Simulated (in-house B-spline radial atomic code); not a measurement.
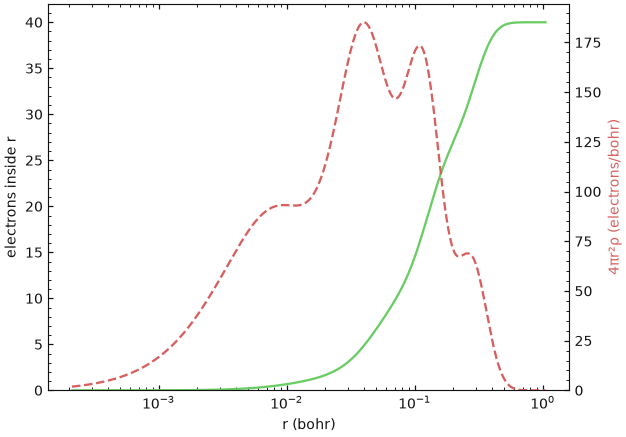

System: Am⁵⁵⁺ (Z = 95, 40 electrons), configuration 1s1 2s2 2p6 3s2 3p6 3d10 4s2 4p6 4d5 (open shells shared over both j by 2j + 1). Level of theory: Dirac-Hartree-Fock, average of configuration, Fermi nucleus, basis-set limit. Computed with an in-house B-spline radial code.

The plot shows the number of electrons inside radius r (solid) and the radial density 4πr²ρ (dashed).

**Describe it and give its main numbers.**

The count levels off at 40 electrons. Half of them lie within 0.133 bohr, 90 % within 0.339 bohr and 99 % within 0.485 bohr. The radial density has minima at 0.012, 0.071 and 0.22 bohr, where the count stands at 0.8, 9.9 and 28.5; these part the shells that the density resolves.

The run behind this took 0.49 s (wall time) on one thread (processor not recorded).
